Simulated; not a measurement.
## H5PbCN2Cl3 (CH(NH2)2PbCl3): the gap up the ladder of methods

Wanted: a ladder of band gaps for H5PbCN2Cl3 (CH(NH2)2PbCl3), from density functionals to G0W0.

Program: an electronic-structure code. Level of theory: density functionals, hybrids and G0W0, plane waves, PAW. Results are calculated unless marked as measured.

The structure was built from a prototype and need not be the compound's stable phase.

## Step 1: Starting point

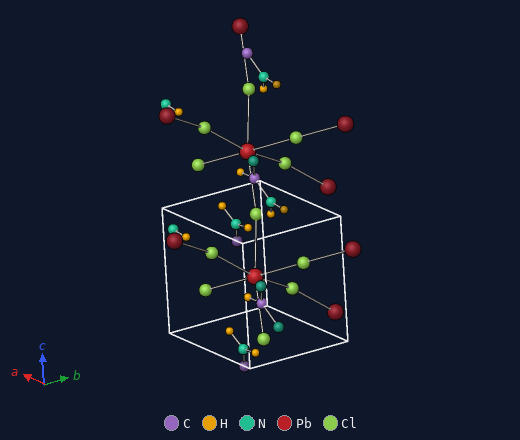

Start, viewed from a free direction; carbon purple, hydrogen orange, nitrogen teal, lead red, chlorine green. 1×1×2 cells are drawn. Some periodic images of atoms are drawn too.

The structure was relaxed with PBE-D3(BJ). The runs that relaxed it are not among those shown. Spin-orbit coupling is left out unless a step names it. The default PAW set here is soft_2. Its files were made with PBE.

## Step 2: PBE on the 4×4×4 mesh

Levels along a band path and on the mesh show where this functional puts the band edges.

This step: DFT, PBE, plane waves, PAW.

Input file input.yaml:

```yaml
crystal:
  lattice:
    - [5.7282835527, 0.048551154, 0.4288679693]
    - [0.048551154, 5.769545975, 0.0874697529]
    - [0.4288679693, 0.0874697529, 5.7663837902]
  atoms:
    - { symbol: C, position: [-0.0111951298, 0.9380888228, 0.0370054125] }
    - { symbol: H, position: [-0.0465182322, 0.7732140464, 0.1320864497] }
    - { symbol: "N", position: [0.86437709, -0.0072171863, 0.8702428206] }
    - { symbol: "N", position: [0.1534877824, 0.0667359739, 0.0986236692] }
    - { symbol: H, position: [0.7377910629, 0.8828217039, -0.1638765438] }
    - { symbol: H, position: [0.2455438668, 1.0112463104, 0.2293377254] }
    - { symbol: H, position: [0.8936249781, 0.141357539, 0.768622581] }
    - { symbol: H, position: [0.2014572969, 0.2238117111, 1.0209609389] }
    - { symbol: Pb, position: [0.492655442, 0.4931810684, 0.4893672165] }
    - { symbol: Cl, position: [0.4763544825, 0.5307706152, -0.0153264549] }
    - { symbol: Cl, position: [0.4909499362, -0.0122746919, 0.4916979883] }
    - { symbol: Cl, position: [0.0003310393, 0.4736284638, 0.5382993598] }
kpoints:
  mp_grid: { grid: [4, 4, 4] }
  band_path:
    path:
      - [[0.0, 0.0, 0.0], [0.5, 0.0, 0.0], [0.5, 0.5, 0.0], [0.0, 0.0, 0.0], [0.5, 0.5, 0.5], [0.5, 0.0, 0.0]]
      - [[0.5, 0.5, 0.0], [0.5, 0.5, 0.5]]
    npoints: 10
hamiltonian:
  xc: pbe
scf:
  occupations: { method: fermi_dirac, width: 0.02 }
  n_extra_bands: 8
output:
  eigenvalues: true
  write_density: true
  write_potential: true
  elf: true
  volumetric_format: npy
```

On the command line:

```sh
$ dft run input.yaml --threads 3 --pin off --max-ram 92160MiB --backend cuda --events-out ev --progress --plain --runs-dir out --devices 1 --max-vram 13GiB  # rebuilt from the run's record
```

Numbers of over 12 decimals in the logs are rounded to 6 here.

Output:

```text
scf.n_extra_bands = 8 over 27 filled bands (N_el = 54.0): the run solves 35 bands
GPUs: using 1 of 1 available (devices: 1).
Engine: dft, x86_64-unknown-linux-gnu
Pseudopotentials: kind: paw
Pseudopotential: C, paw, valence charge 4, recommended cutoff 420 eV (normal), C.paw
Pseudopotential: H, paw, valence charge 1, recommended cutoff 420 eV (normal), H.paw
Pseudopotential: N, paw, valence charge 5, recommended cutoff 420 eV (normal), N.paw
Pseudopotential: Pb, paw, valence charge 14, recommended cutoff 420 eV (normal), Pb.paw
Pseudopotential: Cl, paw, valence charge 7, recommended cutoff 420 eV (normal), Cl.paw
Functional definition: PBE
  parameter kappa = 0.804
  parameter beta = 0.066725
  exchange = pbe_x(kappa = kappa, mu = beta*pi^2/3)
  correlation = pbe_c(beta = beta)
device memory: the entry about to start is reckoned to put 3.3 GiB on a device that reports 58.8 GiB free (of which the cap on the GPU budget leaves the run 13.0 GiB)
GPU FFT provider: cuFFT
GPU libraries: cuBLAS 13.8.2, cuFFT 12.4.0, cuSOLVER 12.3.4
Crystal: 12 atoms, lattice volume = 189.462 Å³
Basis set: ecut = 420 eV, 3735 PW (Γ)
Bands: 35, of which v1, the nominal top of the filled ones, is band 27 counted from 1 (26 counted from 0)
Symmetry: 1 space group operations
Space group: P1 (ITA 1), of the structure as read, at distance tolerance 5.7e-5 Å
k-points: 36 of 64 (time reversal used)
Non-local potential: C, projectors of the file, l = 0: 2, l = 1: 2, l = 2: 1
Non-local potential: H, projectors of the file, l = 0: 2, l = 1: 1
Non-local potential: N, projectors of the file, l = 0: 2, l = 1: 2, l = 2: 1
Non-local potential: Pb, projectors of the file, l = 0: 2, l = 1: 2, l = 2: 2, l = 3: 2
Non-local potential: Cl, projectors of the file, l = 0: 2, l = 1: 2, l = 2: 2
PAW form: soft (Blöchl's): semilocal exchange-correlation on the pseudo side does not see the compensation charge
PAW one-centre angular grid: C, 110 points (default); XC on 64 Gauss nodes
PAW one-centre angular grid: H, 110 points (default); XC on 64 Gauss nodes
PAW one-centre angular grid: N, 110 points (default); XC on 64 Gauss nodes
PAW one-centre angular grid: Pb, 590 points (default); XC on 64 Gauss nodes
PAW one-centre angular grid: Cl, 110 points (default); XC on 64 Gauss nodes
Initial density: superposition of atomic densities (neutral atoms: chi_scale 0, normalization atom), corrected by the library's trained network
Initial wavefunctions: pseudopotential atomic-orbital guess
GPU buffer pool allocated for 64000 grid points (all kernels)
GPU transforms: local potential and band sums: pruned to the plane-wave sphere, on 40×40×40
Functional: x = pbe(κ = 0.804, μ = 0.219515), c = pbe(β = 0.066725)
SCF iter   1: F=—  HF=-16250.266331 eV  |F-HF|=—  |Δ(HF+E_count)|=         —  Δρ=3.50e-3  dr2=3.35e-2  ethr=1.77e-3  ⟨swp⟩=8.8  Hψ=6852  notcnv=0  defer=3
preconditioner: auto → Resta (q_TF=auto, 2.213 Å⁻¹)  ε∞=2.9  [insulator: Δε(μ)=2.442 eV  Ē_g=14.244 eV  σ=0.020 eV  W_gap=1.00  n_scr=32 (ndim 8)  ℏωp=19.8 eV  f_vac=0.088  D(μ)=0.00/eV (n_scr^D=0)  ε∞_Penn≈2.9]
SCF iter   2: F=—  HF=-16250.257037 eV  |F-HF|=—  |Δ(HF+E_count)|=   9.29e-3  Δρ=1.51e-3  dr2=6.64e-3  ethr=6.20e-5  ⟨swp⟩=2.3  Hψ=2279  notcnv=0  defer=121
SCF iter   3: F=—  HF=-16250.254841 eV  |F-HF|=—  |Δ(HF+E_count)|=   2.20e-3  Δρ=5.70e-4  dr2=1.04e-3  ethr=1.23e-5  ⟨swp⟩=2.1  Hψ=1919  notcnv=0  defer=121
SCF iter   4: F=—  HF=-16250.254682 eV  |F-HF|=—  |Δ(HF+E_count)|=   1.58e-4  Δρ=3.20e-4  dr2=2.11e-4  ethr=1.93e-6  ⟨swp⟩=2.0  Hψ=2143  notcnv=0  defer=121
SCF iter   5: F=—  HF=-16250.254664 eV  |F-HF|=—  |Δ(HF+E_count)|=   1.86e-5  Δρ=1.01e-4  dr2=1.74e-5  ethr=3.91e-7  ⟨swp⟩=2.0  Hψ=2060  notcnv=0  defer=121
SCF iter   6: F=—  HF=-16250.254603 eV  |F-HF|=—  |Δ(HF+E_count)|=   6.10e-5  Δρ=5.27e-5  dr2=5.04e-6  ethr=3.21e-8  ⟨swp⟩=2.0  Hψ=2103  notcnv=0  defer=121
SCF iter   7: F=—  HF=-16250.254602 eV  |F-HF|=—  |Δ(HF+E_count)|=   4.31e-7  Δρ=1.16e-5  dr2=1.95e-7  ethr=9.34e-9  ⟨swp⟩=2.0  Hψ=2069  notcnv=0  defer=121
SCF iter   8: F=-16250.254603 eV  HF=-16250.254603 eV  |F-HF|=1.63e-8  |Δ(HF+E_count)|=   3.69e-7  Δρ=2.01e-6  dr2=1.05e-8  ethr=1.85e-10  ⟨swp⟩=10.4  Hψ=4868  notcnv=0
SCF 1 converged in 8 iterations: F = -16250.254603 eV  dr2 = 1.05e-8
[...]
device memory: the entry about to start is reckoned to put 2.3 GiB on a device that reports 61.6 GiB free (of which the cap on the GPU budget leaves the run 13.0 GiB)
NSCF: frozen V_eff on 62 k-points
SCF converged after 8 iterations
Free energy (F): -16250.254603 eV
Harris-Foulkes:  -16250.254603 eV  (|F-HF|=1.63e-8)
Internal energy: -16250.254603 eV  (E = F + TS)
E sigma→0 (E₀):  -16250.254603 eV
Fermi energy:    3.530987 eV
--- Per-component energies (eV) ---
  E_band       = -344.255163
  E_kinetic    = 1192.225916
  E_local      = -3275.207906  (includes V_loc(G=0)·N_el)
  E_nonlocal   = 563.574051
  E_hartree    = 1154.999343
  E_xc         = -752.865615
  E_vxc        = -764.854986  (∫ρ·V_xc dr)
  E_paw        = -12738.591685  (= ΣΔE_a)
  E_vpaw       = -369.985270  (= ΣTr[D̂ρ^β])
  E_aug_tail   = -0.005826  (compensation charges beyond the density's cutoff)
  E_ewald      = -2394.382880
  E_smearing   = -0.000000  (= −TS)
  E_closure    = -0.000000  (closes the sum)
  Σ components = -16250.254603   (vs F -16250.254603, Δ=0.00e0)
--- Band table (eV; the first three rows and the last of 36) ---
  k-point 0: bands = [... 23 lower, 0.5662, 0.5939, 0.6673, 0.9375, 6.0559, 7.2317, 7.7805, 8.3374, ... 4 higher]
  k-point 1: bands = [... 23 lower, 0.5394, 0.6287, 0.7767, 0.8999, 6.1082, 6.7340, 7.7015, 8.0266, ... 4 higher]
  k-point 2: bands = [... 23 lower, 0.5585, 0.5923, 0.9333, 1.1269, 5.5815, 6.1574, 7.7839, 7.9130, ... 4 higher]
  k-point 35: bands = [... 23 lower, 0.7413, 0.9106, 1.0238, 2.3286, 4.7334, 4.9050, 4.9970, 6.1309, ... 4 higher]
```

Wall time 15 s (1 × NVIDIA H100 80GB HBM3 (shared by 6 runs) with 3 threads of AMD EPYC 7R13 (Zen 3), shared host); peak memory 1 GiB; 17 s of CPU time.

Reading the cycles: dr2 is the Hartree energy of the density residual (eV), the measure of convergence; HF is the Harris–Foulkes estimate of the energy, which meets the free energy F at convergence.

Numbers from this step:

```yaml
filled_bands: 27
gap: 2.405 eV
valence_top_at: R
conduction_bottom_at: R
least_direct_gap: 2.405 eV
```

Over mesh and path the gap is 2.405 eV, direct, at k = (0.500, 0.500, 0.500).

## Step 3: PBE+SOC on the 4×4×4 mesh

This run has two-component orbitals with spin-orbit coupling.

This step: DFT, PBE with spin-orbit coupling, plane waves, PAW.

input.yaml, as its differences from that of step 2:

```diff
@@ -21,6 +21,4 @@
   band_path:
-    path:
-      - [[0.0, 0.0, 0.0], [0.5, 0.0, 0.0], [0.5, 0.5, 0.0], [0.0, 0.0, 0.0], [0.5, 0.5, 0.5], [0.5, 0.0, 0.0]]
-      - [[0.5, 0.5, 0.0], [0.5, 0.5, 0.5]]
-    npoints: 10
+    path: [[0.0, 0.0, 0.0], [0.5, 0.0, 0.0], [0.5, 0.5, 0.0], [0.5, 0.5, 0.5]]
+    npoints: 1
 hamiltonian:
@@ -28,9 +26,8 @@
 scf:
-  occupations: { method: fermi_dirac, width: 0.02 }
-  n_extra_bands: 8
+  occupations: { method: fixed }
+  n_extra_bands: 16
+magnetization:
+  noncollinear: true
+  spin_orbit: true
 output:
   eigenvalues: true
-  write_density: true
-  write_potential: true
-  elf: true
-  volumetric_format: npy
```

Output:

```text
[...]
GPUs: using 1 of 1 available (devices: 1).
[...]
non-collinear run that drives no moment, with spin-orbit: no starting moment large enough to seed its density (crystal.atoms[].spin), no starting occupations that ask for one, no magnetisation constraint and no magnetic field, so the semilocal B_xc is pinned to zero
[...]
GPU FFT provider: cuFFT
GPU libraries: cuBLAS 13.8.2, cuFFT 12.4.0, cuSOLVER 12.3.4
Crystal: 12 atoms, lattice volume = 189.462 Å³
Basis set: ecut = 420 eV, 3735 PW (Γ)
Bands: 70, of which v1, the nominal top of the filled ones, is band 54 counted from 1 (53 counted from 0)
Symmetry: 1 space group operations + 1 with time reversal
[...]
k-points: 36 of 64 (time reversal used)
Projection manifold: j_resolved (fully-relativistic pseudo-atomic orbitals)
[...]
GPU buffer pool allocated for 64000 grid points (all kernels)
[...]
site 7: m = (+0.0000, +0.0000, +0.0000) μB, |m| = 0.0000 μB  (R = 0.42 Å)
  site 8: m = (+0.0000, +0.0000, +0.0000) μB, |m| = 0.0000 μB  (R = 1.16 Å)
  site 9: m = (+0.0000, +0.0000, +0.0000) μB, |m| = 0.0000 μB  (R = 0.98 Å)
  site 10: m = (+0.0000, +0.0000, +0.0000) μB, |m| = 0.0000 μB  (R = 0.92 Å)
  site 11: m = (+0.0000, +0.0000, +0.0000) μB, |m| = 0.0000 μB  (R = 0.96 Å)
Free energy (F): -16288.690164 eV
[...]
Internal energy: -16288.690164 eV  (E = F + TS)
E sigma→0 (E₀):  -16288.690164 eV
Fermi energy:    2.331457 eV
[...]
--- Band table (eV; the first three rows and the last of 36) ---
  k-point 0: bands = [... 50 lower, 0.6544, 0.6544, 0.9196, 0.9196, 6.0421, 6.0421, 6.8461, 6.8461, ... 12 higher]
  k-point 1: bands = [... 50 lower, 0.7526, 0.7709, 0.8770, 0.8932, 6.0531, 6.0918, 6.1230, 6.3179, ... 12 higher]
  k-point 2: bands = [... 50 lower, 0.9156, 0.9156, 1.1311, 1.1311, 5.1943, 5.1943, 6.1429, 6.1429, ... 12 higher]
  k-point 35: bands = [... 50 lower, 1.0017, 1.0017, 2.3315, 2.3315, 3.6760, 3.6760, 5.2423, 5.2423, ... 12 higher]
[key lines of the parts left out:]
SCF converged after 10 iterations
Magnetization: |M| = 0.0000 μB,  M = (+0.0000, +0.0000, +0.0000) μB
```

Wall time 10 s (1 × NVIDIA H100 80GB HBM3 (shared by 6 runs) with 3 threads); peak memory 1 GiB; 9.3 s of CPU time.

This step gave:

```yaml
gap: 1.345 eV
valence_top_at: R
conduction_bottom_at: R
least_direct_gap: 1.345 eV
```

Over mesh and listed points the gap is 1.345 eV, direct, at k = (0.500, 0.500, 0.500). PBE+SOC against PBE: 1.345 − 2.405 = −1.060 eV, with the same mesh, set of files (read in its fully relativistic form for the spin-orbit run) and cutoff, and both edges at the same k points. The spin-orbit run sees mesh and listed points alone, so its gap is an upper bound: the coupling can move an edge off these points, the more so as this crystal has no centre of inversion, and the change over the zone, its sign included where it is small, is not known.

## Step 4: HSE06 on the 4×4×4 mesh

HSE06 mixes in a quarter of exact exchange at short range.

This step: DFT, HSE06, plane waves, PAW.

input.yaml, as its differences from that of step 3:

```diff
@@ -24,9 +24,6 @@
 hamiltonian:
-  xc: pbe
+  xc: hse06
 scf:
   occupations: { method: fixed }
-  n_extra_bands: 16
-magnetization:
-  noncollinear: true
-  spin_orbit: true
+  n_extra_bands: 8
 output:
```

Output:

```text
[...]
GPUs: using 1 of 1 available (devices: 1).
[...]
davidson cushion auto → on  (no smearing: the cushion is to keep the highest requested band from converging to the state above it; pin scf.eigensolver.cushion to override)
[...]
GPU FFT provider: cuFFT
GPU libraries: cuBLAS 13.8.2, cuFFT 12.4.0, cuSOLVER 12.3.4
Crystal: 12 atoms, lattice volume = 189.462 Å³
Basis set: ecut = 420 eV, 3735 PW (Γ)
[...]
Fermi energy:    1.844203 eV
[...]
--- Band table (eV; the first three rows and the last of 36) ---
  k-point 0: bands = [... 23 lower, -0.4153, -0.3745, -0.3184, -0.0199, 6.6567, 7.6214, 8.2449, 8.8548, ... 4 higher]
  k-point 1: bands = [... 23 lower, -0.4314, -0.3541, -0.1660, -0.0348, 6.7241, 7.1120, 8.1268, 8.4949, ... 4 higher]
  k-point 2: bands = [... 23 lower, -0.4321, -0.3891, -0.0193, 0.4002, 5.8787, 6.7927, 8.2280, 8.3777, ... 4 higher]
  k-point 35: bands = [... 23 lower, -0.2183, -0.0612, 0.0640, 1.8442, 4.9878, 5.1699, 5.2629, 6.7658, ... 4 higher]
[key lines of the parts left out:]
Free energy (F): -16255.834683 eV
```

Run time: 64 s. Hardware: 1 × NVIDIA H100 80GB HBM3 (shared by 6 runs) with 3 threads; peak memory 1.8 GiB; 69 s of CPU time.

This step gave:

```yaml
gap: 3.144 eV
valence_top_at: R
conduction_bottom_at: R
least_direct_gap: 3.144 eV
exact_exchange_fraction: 0.25
```

Over mesh and listed points the gap is 3.144 eV, direct, at k = (0.500, 0.500, 0.500). HSE06 against PBE: 3.144 − 2.405 = +0.739 eV, with the same mesh, files and cutoff, and both edges at the same k points.

## Step 5: G0W0@PBE, 4×4×4 mesh, 790 empty bands, screening to 150 eV

G0W0 replaces the xc potential by a self-energy built once from the orbitals of the start. Levels are corrected in the window of bands that the input names, at points of the mesh.

This step: G0W0 on PBE, plane waves, PAW.

input.yaml, as its differences from that of step 4:

```diff
@@ -20,11 +20,11 @@
   mp_grid: { grid: [4, 4, 4] }
-  band_path:
-    path: [[0.0, 0.0, 0.0], [0.5, 0.0, 0.0], [0.5, 0.5, 0.0], [0.5, 0.5, 0.5]]
-    npoints: 1
 hamiltonian:
-  xc: hse06
+  xc: pbe
 scf:
   occupations: { method: fixed }
-  n_extra_bands: 8
-output:
-  eigenvalues: true
+gw:
+  n_empty_bands: 790
+  ecut_chi: 150.0
+  qp_bands: [v4, c4]
+  qp_kpoints: band_edges
+  screening: { model: contour_deformation }
```

Output:

```text
GPUs: using 1 of 1 available (devices: 1).
[...]
GPU FFT provider: cuFFT
GPU libraries: cuBLAS 13.8.2, cuFFT 12.4.0, cuSOLVER 12.3.4
Crystal: 12 atoms, lattice volume = 189.462 Å³
Basis set: ecut = 420 eV, 3735 PW (Γ)
Bands: 39, of which v1, the nominal top of the filled ones, is band 27 counted from 1 (26 counted from 0)
Symmetry: 1 space group operations
[...]
k-points: 36 of 64 (time reversal used)
[...]
0    31      8.3374    -9.5565    -4.3804   -14.5479  0.7409     8.9623     8.9483  root
[...]
35    28      4.7334    -7.7938    -3.3534   -11.5822  0.8062     5.1710     5.1683  root
    35    29      4.9050    -7.9305    -3.3780   -11.7362  0.8064     5.3354     5.3328  root
    35    30      4.9970    -8.2218    -3.3961   -12.0656  0.8062     5.4475     5.4447  root
    35    31      6.1309    -9.0649    -4.1713   -14.7437  0.7841     7.6799     7.6384  root
[key lines of the parts left out:]
SCF converged after 8 iterations
Free energy (F): -16250.254603 eV
Fermi energy:    2.328607 eV
```

Wall time 3.2 min (1 × NVIDIA H100 80GB HBM3 (shared by 6 runs) with 3 threads); peak memory 7.2 GiB.

Numbers from this step:

- bands summed: 817
- RPA ε∞ on this mesh (eigenvalues): 3.456, 3.912, 4.190
- plane waves in the screening matrix: 791
- G0W0 gap over the corrected points: 3.774 eV
- k of the valence top: -0.5, -0.5, -0.5
- k of the conduction bottom: -0.5, -0.5, -0.5
- starting gap on the mesh: 2.405 eV
- Z at the valence top: 0.7756
- Z at the conduction bottom: 0.8062
- least direct G0W0 gap over the corrected points: 3.774 eV

Over 23 of 36 irreducible mesh points the G0W0 gap is 3.774 eV, direct, at k = (-0.500, -0.500, -0.500). The PBE gap of this run on the mesh is 2.405 eV. The two states that bound the G0W0 gap lie that far apart at the start, so the correction of the gap is 3.774 − 2.405 = +1.369 eV.

## Step 6: Gap and time by level

Each gap is the least one over the points named; times are wall times on shared hosts, not benchmarks. A G0W0 time includes the run's own self-consistent start. Runs with listed points see these and the mesh alone, so an edge that moves elsewhere is missed. Symmetry makes (0.500, 0.500, 0.500) and (-0.500, -0.500, -0.500) one point.

```
   level   mesh       files, cutoff  bands summed, screening                            points  gap (eV)               valence top         conduction bottom  least direct gap (eV)     time
     PBE  4×4×4  soft_2 PAW, 420 eV                        -                     mesh and path     2.405     (0.500, 0.500, 0.500)     (0.500, 0.500, 0.500)                  2.405     15 s
 PBE+SOC  4×4×4  soft_2 PAW, 420 eV                        -            mesh and listed points     1.345     (0.500, 0.500, 0.500)     (0.500, 0.500, 0.500)                  1.345     10 s
   HSE06  4×4×4  soft_2 PAW, 420 eV                        -            mesh and listed points     3.144     (0.500, 0.500, 0.500)     (0.500, 0.500, 0.500)                  3.144     64 s
G0W0@PBE  4×4×4  soft_2 PAW, 420 eV              817, 150 eV  23 of 36 irreducible mesh points     3.774  (-0.500, -0.500, -0.500)  (-0.500, -0.500, -0.500)                  3.774  3.2 min
```

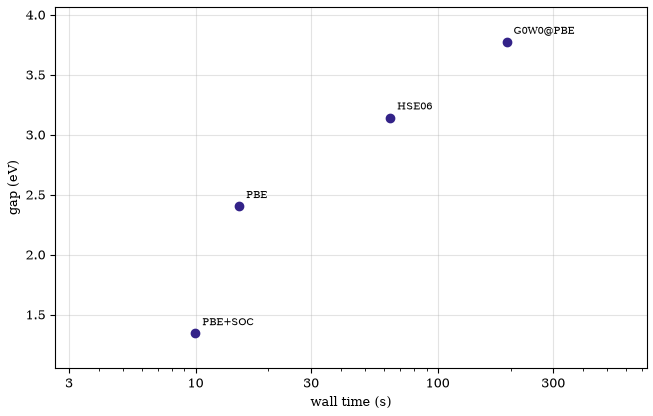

Gap against wall time for the runs shown as steps.

## Step 7: Summary of results

```yaml
pbe_over_mesh_and_path: 2.405 eV
pbe_soc_over_mesh_and_listed_points: 1.345 eV
hse06_over_mesh_and_listed_points: 3.144 eV
g0w0_pbe_over_23_of_36_irreducible_mesh_points: 3.774 eV
known_limits: finite bands, screening cutoff and k mesh; no spin-orbit coupling in G0W0
```

What this shows: The rows run from 1.345 eV (PBE+SOC) to 3.774 eV (G0W0@PBE). They differ in the points over which the gap was sought as well as in level, so only pairs that share these are like for like. PBE+SOC against PBE: 1.345 − 2.405 = −1.060 eV, with the same mesh, set of files (read in its fully relativistic form for the spin-orbit run) and cutoff, and both edges at the same k points. The spin-orbit run sees mesh and listed points alone, so its gap is an upper bound: the coupling can move an edge off these points, the more so as this crystal has no centre of inversion, and the change over the zone, its sign included where it is small, is not known. HSE06 against PBE: 3.144 − 2.405 = +0.739 eV, with the same mesh, files and cutoff, and both edges at the same k points. G0W0@PBE moves the gap of its own start on the mesh by 3.774 − 2.405 = +1.369 eV, between the same two levels. Both edges that PBE shows over mesh and path lie at k points where levels were corrected. Levels at other points were not corrected, so a lower G0W0 gap elsewhere in the zone is not ruled out. What spin-orbit coupling does to the G0W0 levels was not computed, so no sum with the G0W0 gap is formed. For G0W0@PBE: no second run with other bands and screening cutoff is shown, so the distance to the basis limit is not known. The G0W0 runs are scalar-relativistic. No pair of G0W0 runs that differ in the mesh alone is shown (4×4×4 is a supercell whose nearest images lie 23 Å apart), so the error from the mesh is not known here. G0W0 is shown with one set of atomic data (soft_2 PAW), so the error from the files is not known here.

[Paths, hosts, dates, memory and timing lines, banners, echoed tables and standing remarks are left out of the program output.]

[Logs are printed without paths, hosts, clocks, repeated set-up lines and the standing remarks that a program may print on its own settings, such as how far it seeks lower states.]

[Runs of the session that timed out or met a known fault of the program may be left out.]

[Cells called generated may have been cut or substituted from an entry of the Crystallography Open Database or the Materials Project.]

[Hosts, paths, dates, database ids (printed as entryN), source tags and the programs' standing remarks are cut or masked in the printed files.]

[Where an RPA ε∞ is given, it is that of the G0W0 mesh and is not shown converged in it. Names of k-points follow the symmetry that the program found, which can be lower than the space group named. Band edges on a path are those of the sampled points; other points can move an edge, and change direct to indirect where valleys lie close.]

[Hybrid gaps are those of their k-mesh and are not shown converged in it.]
